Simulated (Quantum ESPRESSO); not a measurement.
# Band gap under strain: 1T-SiSe₂ monolayer

Runs of 1T-SiSe₂ monolayer, by PBE in Quantum ESPRESSO; each point is a run of its own.

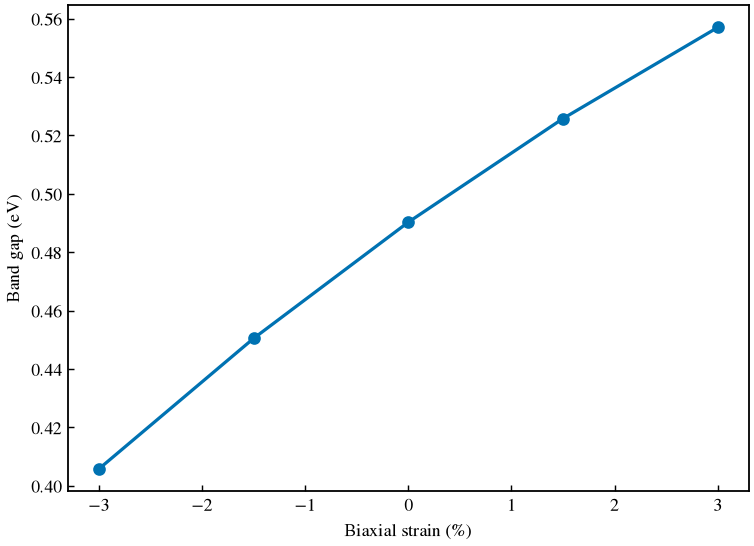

The gap is 0.49 eV in the starting cell, from which the strain counts, 0.41 eV at −3 % and 0.56 eV at +3 %. The gaps are taken between the mesh's k-points, so a finer mesh can make them a little smaller.

Values given without a source come from calculations.

Cost of the run (Quantum ESPRESSO, whole script of 5 runs, PBE, SiSe2, k-mesh 12×12×1, cutoff 40 Ry): 2.9 min of wall time on 2 MPI ranks of Arm Neoverse V2, shared host.

[This study's Quantum ESPRESSO runs used version 7.5.]
